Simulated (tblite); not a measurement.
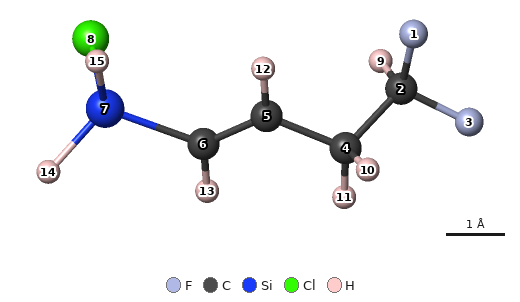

The input geometry (ball-and-stick view, seen at a tilt; atoms are numbered from 1 in the order of the input).

## Run report: C4H7ClF2Si, geometry relaxation (part 1 of 3)

- system: C4H7ClF2Si
- method: GFN2-xTB geometry optimisation, gas phase (tblite 0.8.0)

It belongs to a series of runs on one base structure; here: H on C replaced by CHF2.

The input
```
{"job": {"kind": "relax", "xc": "GFN2-xTB", "basis": "xTB"}, "charge": 0, "multiplicity": 1}
F     -2.460900     1.335100     1.080900
C     -2.219400     0.012700     0.967400
F     -3.412700    -0.614900     0.927600
C     -1.449300    -0.265200    -0.316700
C     -0.062000     0.315300    -0.294100
C      1.055600    -0.409000    -0.450300
Si     2.782400     0.230500    -0.451600
Cl     3.391700    -0.128600     1.477200
H     -1.679900    -0.329100     1.875300
H     -2.004400     0.156000    -1.148100
H     -1.418200    -1.357400    -0.477700
H     -0.014100     1.396400    -0.171100
H      1.003700    -1.482700    -0.569400
H      3.650500    -0.549000    -1.372700
H      2.832500     1.697900    -0.695700
```

The first line tells a small driver script what to run in tblite; the rest is the geometry in Å.

Hardware: 1 CPU thread, shared host.

Run as:
```bash
OMP_NUM_THREADS=1 python <driver script> task.json out
```

Log
```
step      E/eV     max force
  0    -759.09508    1.287
  1    -759.13639    0.810
  2    -759.15358    0.339
  3    -759.16310    0.294
  4    -759.17055    0.235
  5    -759.17389    0.238
  6    -759.17789    0.181
  7    -759.18079    0.177
  8    -759.18346    0.124
  9    -759.18504    0.100
 10    -759.18607    0.089
 11    -759.18695    0.079
 12    -759.18783    0.084
 13    -759.18853    0.058
 14    -759.18903    0.055
 15    -759.18946    0.058
 16    -759.18997    0.073
 17    -759.19050    0.070
 18    -759.19087    0.043
 19    -759.19109    0.035
 20    -759.19125    0.037
 21    -759.19145    0.052
 22    -759.19165    0.049
 23    -759.19182    0.039
 24    -759.19197    0.041
 25    -759.19213    0.033
 26    -759.19230    0.042
 27    -759.19242    0.033
 28    -759.19250    0.028
 29    -759.19257    0.026
 30    -759.19266    0.027
 31    -759.19277    0.036
 32    -759.19290    0.029
 33    -759.19302    0.027
 34    -759.19311    0.023
 35    -759.19319    0.030
 36    -759.19327    0.025
 37    -759.19334    0.020
 38    -759.19339    0.020
 39    -759.19346    0.027
 40    -759.19354    0.027
 41    -759.19363    0.024
 42    -759.19372    0.025
 43    -759.19380    0.022
 44    -759.19387    0.026
 45    -759.19395    0.023
 46    -759.19404    0.025
 47    -759.19413    0.021
 48    -759.19421    0.018
 49    -759.19427    0.016
 50    -759.19434    0.023
 51    -759.19442    0.024
 52    -759.19453    0.026
 53    -759.19463    0.025
 54    -759.19472    0.022
 55    -759.19482    0.029
 56    -759.19494    0.038
 57    -759.19510    0.045
 58    -759.19528    0.036
 59    -759.19547    0.046
 60    -759.19573    0.048
 61    -759.19607    0.058
 62    -759.19648    0.066
 63    -759.19681    0.041
 64    -759.19699    0.032
 65    -759.19708    0.021
 66    -759.19715    0.029
 67    -759.19720    0.024
 68    -759.19726    0.014
 69    -759.19730    0.012
 70    -759.19733    0.018
 71    -759.19739    0.024
 72    -759.19744    0.019
 73    -759.19749    0.017
 74    -759.19753    0.017
 75    -759.19757    0.018
 76    -759.19762    0.019
 77    -759.19769    0.020
 78    -759.19775    0.022
 79    -759.19781    0.020
 80    -759.19788    0.024
 81    -759.19796    0.023
 82    -759.19805    0.021
 83    -759.19813    0.028
 84    -759.19824    0.030
 85    -759.19839    0.039
 86    -759.19860    0.038
 87    -759.19883    0.028
 88    -759.19889    0.050
 89    -759.19903    0.038
 90    -759.19917    0.024
 91    -759.19928    0.020
 92    -759.19950    0.017
 93    -759.19956    0.018
 94    -759.19960    0.015
 95    -759.19962    0.014
 96    -759.19965    0.012
 97    -759.19968    0.010
 98    -759.19970    0.011
 99    -759.19972    0.012
100    -759.19975    0.011
101    -759.19977    0.011
102    -759.19979    0.011
103    -759.19981    0.011
104    -759.19983    0.013
105    -759.19986    0.014
106    -759.19989    0.015
107    -759.19992    0.018
108    -759.19996    0.020
109    -759.20001    0.020
110    -759.20009    0.025
111    -759.20021    0.028
112    -759.20032    0.025
113    -759.20042    0.027
114    -759.20049    0.027
115    -759.20056    0.028
116    -759.20065    0.028
117    -759.20094    0.019
118    -759.20115    0.021
119    -759.20132    0.032
120    -759.20140    0.033
121    -759.20156    0.022
122    -759.20165    0.014
123    -759.20170    0.010
124    -759.20173    0.015
125    -759.20175    0.010
126    -759.20178    0.008
```

Trajectory as extended XYZ (Å, eV, eV/Å), 32 of the 127 frames kept, from step=0 to step=126
```
15
Properties=species:S:1:pos:R:3:forces:R:3 step=0 energy=-759.09508
F    -2.4609    1.3351    1.0809   -0.1480   0.1230   0.1570
C    -2.2194    0.0127    0.9674    0.5130  -0.1830  -0.0520
F    -3.4127   -0.6149    0.9276   -0.2410   0.0140   0.0900
C    -1.4493   -0.2652   -0.3167    0.4100  -0.5630  -0.0640
C    -0.0620    0.3153   -0.2941    0.4530  -0.4850  -0.1470
C     1.0556   -0.4090   -0.4503   -1.2290   0.2860  -0.0400
Si    2.7824    0.2305   -0.4516    1.1090   0.6090   0.2340
Cl    3.3917   -0.1286    1.4772    0.0490   0.0960  -0.3450
H    -1.6799   -0.3291    1.8753   -0.1650   0.1420  -0.1610
H    -2.0044    0.1560   -1.1481   -0.1940   0.2450  -0.1530
H    -1.4182   -1.3574   -0.4777    0.0580   0.3290   0.1870
H    -0.0141    1.3964   -0.1711    0.0110  -0.2900  -0.0280
H     1.0037   -1.4827   -0.5694   -0.3970  -0.0880  -0.0070
H     3.6505   -0.5490   -1.3727   -0.2690   0.2760   0.2720
H     2.8325    1.6979   -0.6957    0.0410  -0.5090   0.0570
15
Properties=species:S:1:pos:R:3:forces:R:3 step=4 energy=-759.17055
F    -2.4661    1.3310    1.0896    0.0060   0.0430   0.0020
C    -2.2067    0.0084    0.9582   -0.0010   0.0080   0.0570
F    -3.4151   -0.6081    0.9338   -0.0190  -0.0100  -0.0080
C    -1.4427   -0.2750   -0.3271    0.0360  -0.0610   0.0220
C    -0.0605    0.3017   -0.3027    0.0970  -0.0340  -0.0750
C     1.0505   -0.4060   -0.4608   -0.0740  -0.0890  -0.0280
Si    2.8136    0.2482   -0.4304   -0.1790  -0.0780   0.0280
Cl    3.4033   -0.1207    1.4585    0.1930   0.0250   0.1320
H    -1.6858   -0.3217    1.8707    0.0350   0.0010  -0.0290
H    -2.0108    0.1674   -1.1483   -0.0390   0.0330  -0.0490
H    -1.4112   -1.3563   -0.4669    0.0060  -0.0300   0.0090
H    -0.0149    1.3749   -0.1734   -0.0110  -0.0060  -0.0100
H     0.9673   -1.4836   -0.5710   -0.1360   0.0450  -0.0480
H     3.6351   -0.5289   -1.3553    0.0200   0.0530   0.0100
H     2.8395    1.6766   -0.6940    0.0650   0.0980  -0.0130
15
Properties=species:S:1:pos:R:3:forces:R:3 step=8 energy=-759.18346
F    -2.4646    1.3336    1.0923    0.0370  -0.0110  -0.0300
C    -2.2047    0.0103    0.9582    0.0050   0.0040  -0.0200
F    -3.4148   -0.6053    0.9351    0.0360   0.0050   0.0020
C    -1.4425   -0.2794   -0.3317   -0.0720   0.0410   0.0070
C    -0.0602    0.2963   -0.3165   -0.0970   0.0320   0.0490
C     1.0435   -0.4195   -0.4694   -0.0420   0.0020   0.0460
Si    2.7987    0.2460   -0.4130    0.0730   0.0210   0.0360
Cl    3.4464   -0.1102    1.4715    0.0480   0.0480  -0.0520
H    -1.6791   -0.3196    1.8670    0.0240  -0.0090  -0.0030
H    -2.0151    0.1712   -1.1500    0.0040  -0.0790   0.0080
H    -1.4085   -1.3633   -0.4621   -0.0450   0.0410  -0.0270
H    -0.0158    1.3664   -0.1774    0.0120   0.0590  -0.0170
H     0.9255   -1.4887   -0.5846    0.0250  -0.1020  -0.0660
H     3.6325   -0.5095   -1.3454    0.0100   0.0080   0.0110
H     2.8542    1.6798   -0.6930   -0.0190  -0.0600   0.0560
15
Properties=species:S:1:pos:R:3:forces:R:3 step=12 energy=-759.18783
F    -2.4580    1.3350    1.0886    0.0010   0.0200   0.0110
C    -2.2031    0.0114    0.9577    0.0050   0.0030  -0.0010
F    -3.4116   -0.6044    0.9373   -0.0260   0.0040   0.0320
C    -1.4494   -0.2771   -0.3325    0.0390  -0.0180  -0.0360
C    -0.0669    0.2979   -0.3141    0.0470  -0.0180  -0.0160
C     1.0348   -0.4255   -0.4639    0.0270   0.0000   0.0090
Si    2.7971    0.2426   -0.4034   -0.0500  -0.0400  -0.0240
Cl    3.4712   -0.0981    1.4695    0.0370   0.0190   0.0090
H    -1.6726   -0.3202    1.8639    0.0060   0.0070  -0.0130
H    -2.0210    0.1616   -1.1539   -0.0490   0.0200  -0.0290
H    -1.4160   -1.3595   -0.4651   -0.0140  -0.0160  -0.0030
H    -0.0151    1.3711   -0.1814   -0.0070  -0.0430   0.0110
H     0.9175   -1.4979   -0.5992    0.0220   0.0810   0.0090
H     3.6341   -0.5026   -1.3405    0.0010  -0.0160   0.0010
H     2.8546    1.6738   -0.6820   -0.0390  -0.0020   0.0400
15
Properties=species:S:1:pos:R:3:forces:R:3 step=16 energy=-759.18997
F    -2.4532    1.3378    1.0884    0.0060  -0.0100  -0.0080
C    -2.2014    0.0132    0.9550   -0.0020   0.0050  -0.0070
F    -3.4121   -0.6010    0.9452    0.0180   0.0230   0.0030
C    -1.4516   -0.2778   -0.3402   -0.0490  -0.0010   0.0110
C    -0.0675    0.2950   -0.3169   -0.0420  -0.0040  -0.0240
C     1.0350   -0.4270   -0.4595   -0.0090   0.0100  -0.0200
Si    2.7936    0.2361   -0.3997    0.0620   0.0290   0.0260
Cl    3.4941   -0.0865    1.4680    0.0120  -0.0040   0.0010
H    -1.6670   -0.3187    1.8587    0.0160   0.0050  -0.0150
H    -2.0315    0.1592   -1.1596    0.0290   0.0080   0.0160
H    -1.4230   -1.3610   -0.4683    0.0020  -0.0100  -0.0150
H    -0.0159    1.3662   -0.1803   -0.0090   0.0110   0.0220
H     0.9167   -1.4936   -0.6064    0.0110  -0.0600   0.0140
H     3.6345   -0.5025   -1.3375   -0.0050  -0.0260  -0.0130
H     2.8450    1.6686   -0.6662   -0.0390   0.0250   0.0100
15
Properties=species:S:1:pos:R:3:forces:R:3 step=20 energy=-759.19125
F    -2.4490    1.3396    1.0868    0.0130   0.0080  -0.0130
C    -2.2002    0.0149    0.9530    0.0080  -0.0020   0.0020
F    -3.4117   -0.5954    0.9516   -0.0080  -0.0010   0.0010
C    -1.4569   -0.2798   -0.3442    0.0290   0.0010  -0.0040
C    -0.0713    0.2922   -0.3221    0.0250  -0.0100   0.0210
C     1.0344   -0.4276   -0.4603    0.0080  -0.0190  -0.0020
Si    2.7979    0.2356   -0.3956   -0.0360   0.0060  -0.0060
Cl    3.5103   -0.0807    1.4684    0.0030  -0.0130  -0.0030
H    -1.6600   -0.3168    1.8529    0.0150   0.0010   0.0030
H    -2.0348    0.1604   -1.1620    0.0050   0.0070  -0.0060
H    -1.4280   -1.3633   -0.4735   -0.0120   0.0100  -0.0090
H    -0.0192    1.3630   -0.1756   -0.0160  -0.0140  -0.0070
H     0.9206   -1.4968   -0.6066    0.0020   0.0040   0.0110
H     3.6333   -0.5079   -1.3379   -0.0230   0.0140   0.0160
H     2.8301    1.6707   -0.6540   -0.0130   0.0080  -0.0030
15
Properties=species:S:1:pos:R:3:forces:R:3 step=24 energy=-759.19197
F    -2.4423    1.3417    1.0819    0.0110   0.0010   0.0010
C    -2.1972    0.0156    0.9517    0.0080   0.0060  -0.0080
F    -3.4110   -0.5911    0.9553    0.0230   0.0030   0.0030
C    -1.4562   -0.2805   -0.3468   -0.0180  -0.0110  -0.0040
C    -0.0696    0.2873   -0.3205   -0.0250  -0.0040  -0.0090
C     1.0355   -0.4323   -0.4608   -0.0140   0.0020   0.0380
Si    2.7939    0.2385   -0.3920   -0.0010   0.0060   0.0040
Cl    3.5205   -0.0810    1.4664   -0.0100  -0.0070  -0.0060
H    -1.6521   -0.3151    1.8495   -0.0120   0.0040  -0.0010
H    -2.0332    0.1632   -1.1638    0.0160   0.0120   0.0030
H    -1.4338   -1.3630   -0.4797    0.0000  -0.0190  -0.0050
H    -0.0244    1.3583   -0.1744    0.0280  -0.0040  -0.0040
H     0.9226   -1.5015   -0.6040    0.0010  -0.0040  -0.0010
H     3.6259   -0.5067   -1.3340    0.0000   0.0160  -0.0080
H     2.8171    1.6745   -0.6479   -0.0080  -0.0010  -0.0020
15
Properties=species:S:1:pos:R:3:forces:R:3 step=28 energy=-759.19250
F    -2.4343    1.3441    1.0781    0.0050   0.0000  -0.0020
C    -2.1933    0.0170    0.9497   -0.0070  -0.0050   0.0050
F    -3.4072   -0.5876    0.9588   -0.0160   0.0000   0.0030
C    -1.4576   -0.2834   -0.3499    0.0010   0.0060  -0.0030
C    -0.0716    0.2827   -0.3204    0.0140  -0.0010  -0.0030
C     1.0342   -0.4364   -0.4531    0.0080  -0.0090  -0.0020
Si    2.7893    0.2416   -0.3891    0.0080  -0.0070   0.0070
Cl    3.5250   -0.0833    1.4639   -0.0060  -0.0010   0.0080
H    -1.6481   -0.3130    1.8473    0.0070   0.0010   0.0030
H    -2.0294    0.1681   -1.1655   -0.0140  -0.0030  -0.0090
H    -1.4386   -1.3660   -0.4856   -0.0030   0.0070   0.0010
H    -0.0227    1.3534   -0.1748    0.0070   0.0020  -0.0020
H     0.9250   -1.5053   -0.6010   -0.0050  -0.0080   0.0140
H     3.6199   -0.5015   -1.3333    0.0060   0.0180  -0.0200
H     2.8051    1.6777   -0.6441   -0.0050   0.0000   0.0010
15
Properties=species:S:1:pos:R:3:forces:R:3 step=33 energy=-759.19302
F    -2.4251    1.3459    1.0743   -0.0150   0.0040   0.0080
C    -2.1916    0.0171    0.9483    0.0100   0.0140  -0.0060
F    -3.4084   -0.5827    0.9636    0.0220   0.0140  -0.0050
C    -1.4589   -0.2835   -0.3540   -0.0010  -0.0010   0.0100
C    -0.0696    0.2777   -0.3219   -0.0120  -0.0040   0.0020
C     1.0355   -0.4442   -0.4462   -0.0090   0.0030  -0.0120
Si    2.7881    0.2420   -0.3849   -0.0070  -0.0050  -0.0070
Cl    3.5264   -0.0863    1.4663    0.0000   0.0010  -0.0060
H    -1.6429   -0.3110    1.8452   -0.0090  -0.0100  -0.0150
H    -2.0309    0.1707   -1.1691    0.0100  -0.0070   0.0180
H    -1.4442   -1.3659   -0.4912    0.0040   0.0010  -0.0030
H    -0.0166    1.3486   -0.1769   -0.0050  -0.0050  -0.0110
H     0.9248   -1.5134   -0.5907    0.0060  -0.0050   0.0120
H     3.6174   -0.4860   -1.3425    0.0080   0.0110  -0.0010
H     2.7916    1.6791   -0.6396   -0.0020  -0.0100   0.0150
15
Properties=species:S:1:pos:R:3:forces:R:3 step=37 energy=-759.19334
F    -2.4222    1.3485    1.0738    0.0060   0.0050   0.0050
C    -2.1891    0.0199    0.9470   -0.0080  -0.0030   0.0100
F    -3.4064   -0.5772    0.9653   -0.0150  -0.0070  -0.0110
C    -1.4592   -0.2840   -0.3549    0.0010  -0.0020  -0.0020
C    -0.0695    0.2739   -0.3228    0.0080   0.0020  -0.0100
C     1.0350   -0.4492   -0.4445    0.0040  -0.0060   0.0030
Si    2.7858    0.2408   -0.3837    0.0000  -0.0010  -0.0020
Cl    3.5274   -0.0880    1.4663    0.0000  -0.0040  -0.0140
H    -1.6405   -0.3119    1.8416    0.0080   0.0030   0.0120
H    -2.0308    0.1712   -1.1685   -0.0010   0.0100  -0.0090
H    -1.4470   -1.3658   -0.4948    0.0010  -0.0070   0.0140
H    -0.0142    1.3448   -0.1811   -0.0060   0.0060  -0.0140
H     0.9260   -1.5195   -0.5814   -0.0020  -0.0030   0.0010
H     3.6180   -0.4738   -1.3487    0.0070  -0.0010   0.0040
H     2.7823    1.6781   -0.6327   -0.0030   0.0070   0.0130
15
Properties=species:S:1:pos:R:3:forces:R:3 step=41 energy=-759.19363
F    -2.4179    1.3514    1.0754    0.0060  -0.0190   0.0010
C    -2.1883    0.0218    0.9475    0.0090  -0.0080  -0.0130
F    -3.4072   -0.5731    0.9636    0.0100   0.0070   0.0080
C    -1.4597   -0.2844   -0.3559    0.0010   0.0060   0.0020
C    -0.0686    0.2705   -0.3267   -0.0090  -0.0010   0.0020
C     1.0350   -0.4553   -0.4422   -0.0020   0.0080  -0.0010
Si    2.7837    0.2398   -0.3837    0.0020   0.0120  -0.0120
Cl    3.5293   -0.0911    1.4625    0.0110  -0.0150   0.0130
H    -1.6372   -0.3116    1.8410   -0.0230   0.0060  -0.0030
H    -2.0301    0.1739   -1.1695    0.0030  -0.0140   0.0070
H    -1.4495   -1.3672   -0.4936   -0.0080   0.0160   0.0070
H    -0.0136    1.3426   -0.1908    0.0060  -0.0060  -0.0190
H     0.9260   -1.5265   -0.5722   -0.0030   0.0060   0.0000
H     3.6212   -0.4618   -1.3533    0.0020  -0.0070   0.0010
H     2.7726    1.6790   -0.6213   -0.0050   0.0090   0.0050
15
Properties=species:S:1:pos:R:3:forces:R:3 step=45 energy=-759.19395
F    -2.4122    1.3518    1.0774   -0.0020   0.0220  -0.0070
C    -2.1865    0.0227    0.9467   -0.0060   0.0100   0.0140
F    -3.4070   -0.5682    0.9630   -0.0070  -0.0050   0.0020
C    -1.4599   -0.2843   -0.3562    0.0010  -0.0080   0.0010
C    -0.0683    0.2673   -0.3306    0.0080   0.0060  -0.0050
C     1.0352   -0.4595   -0.4406    0.0070   0.0050  -0.0060
Si    2.7823    0.2411   -0.3852    0.0050  -0.0010   0.0190
Cl    3.5328   -0.0985    1.4595    0.0040  -0.0120  -0.0070
H    -1.6385   -0.3110    1.8410    0.0030  -0.0180   0.0090
H    -2.0294    0.1738   -1.1698   -0.0120  -0.0070  -0.0040
H    -1.4536   -1.3666   -0.4906    0.0010  -0.0170  -0.0090
H    -0.0118    1.3401   -0.2059    0.0070   0.0110  -0.0080
H     0.9262   -1.5318   -0.5622    0.0020   0.0080   0.0030
H     3.6250   -0.4516   -1.3575   -0.0110   0.0030   0.0030
H     2.7611    1.6828   -0.6080    0.0000   0.0020  -0.0040
15
Properties=species:S:1:pos:R:3:forces:R:3 step=49 energy=-759.19427
F    -2.4067    1.3556    1.0779    0.0030  -0.0130  -0.0010
C    -2.1854    0.0252    0.9479    0.0020  -0.0090  -0.0050
F    -3.4076   -0.5632    0.9632   -0.0060   0.0130  -0.0020
C    -1.4600   -0.2856   -0.3561   -0.0010   0.0000  -0.0010
C    -0.0672    0.2656   -0.3364   -0.0090   0.0040  -0.0100
C     1.0366   -0.4619   -0.4405   -0.0070   0.0050   0.0080
Si    2.7822    0.2431   -0.3826   -0.0080   0.0010  -0.0040
Cl    3.5388   -0.1102    1.4560    0.0050  -0.0100   0.0050
H    -1.6406   -0.3140    1.8426    0.0070   0.0100  -0.0040
H    -2.0315    0.1704   -1.1700   -0.0040  -0.0050   0.0070
H    -1.4574   -1.3689   -0.4890    0.0150   0.0050   0.0030
H    -0.0081    1.3400   -0.2246   -0.0110   0.0010   0.0010
H     0.9265   -1.5350   -0.5515    0.0140   0.0030   0.0030
H     3.6259   -0.4398   -1.3608   -0.0100   0.0070   0.0000
H     2.7500    1.6868   -0.5954    0.0080  -0.0110   0.0000
15
Properties=species:S:1:pos:R:3:forces:R:3 step=53 energy=-759.19463
F    -2.3979    1.3574    1.0773    0.0120   0.0030   0.0000
C    -2.1834    0.0260    0.9479    0.0040   0.0050  -0.0080
F    -3.4104   -0.5528    0.9632    0.0170  -0.0050   0.0010
C    -1.4607   -0.2880   -0.3572   -0.0090   0.0000  -0.0040
C    -0.0684    0.2645   -0.3462   -0.0040  -0.0050   0.0220
C     1.0363   -0.4635   -0.4367   -0.0040   0.0030   0.0030
Si    2.7793    0.2449   -0.3786    0.0080  -0.0060   0.0170
Cl    3.5476   -0.1279    1.4523   -0.0050  -0.0030  -0.0090
H    -1.6391   -0.3145    1.8427   -0.0060   0.0020  -0.0110
H    -2.0365    0.1655   -1.1689   -0.0100  -0.0030  -0.0090
H    -1.4566   -1.3713   -0.4872    0.0110  -0.0020   0.0040
H    -0.0080    1.3400   -0.2461   -0.0200  -0.0010  -0.0010
H     0.9326   -1.5382   -0.5363   -0.0100   0.0010   0.0080
H     3.6226   -0.4225   -1.3659    0.0030  -0.0070  -0.0180
H     2.7380    1.6885   -0.5794    0.0130   0.0210   0.0040
15
Properties=species:S:1:pos:R:3:forces:R:3 step=57 energy=-759.19510
F    -2.3858    1.3601    1.0769    0.0010   0.0150  -0.0080
C    -2.1807    0.0275    0.9463   -0.0030   0.0040   0.0060
F    -3.4105   -0.5440    0.9625   -0.0120  -0.0070   0.0030
C    -1.4625   -0.2910   -0.3594    0.0130  -0.0070  -0.0030
C    -0.0717    0.2645   -0.3521    0.0040   0.0100  -0.0180
C     1.0350   -0.4618   -0.4318    0.0080   0.0040   0.0140
Si    2.7784    0.2472   -0.3724    0.0000   0.0170  -0.0420
Cl    3.5568   -0.1507    1.4471   -0.0010  -0.0010   0.0080
H    -1.6397   -0.3153    1.8413    0.0170  -0.0120   0.0020
H    -2.0454    0.1565   -1.1698    0.0150  -0.0150  -0.0100
H    -1.4503   -1.3749   -0.4823   -0.0180  -0.0080  -0.0030
H    -0.0156    1.3417   -0.2704   -0.0060   0.0020   0.0150
H     0.9355   -1.5385   -0.5190   -0.0190   0.0110   0.0150
H     3.6177   -0.4074   -1.3741   -0.0130   0.0030   0.0020
H     2.7345    1.6942   -0.5619    0.0150  -0.0160   0.0200
```

The GFN2-xTB geometry optimisation behind this (15 atoms in its input) took 2 s of wall time on one thread of Intel Xeon at 2.7 GHz, with a peak memory of 0.18 GiB. The machine was shared with other jobs, which can slow a run.
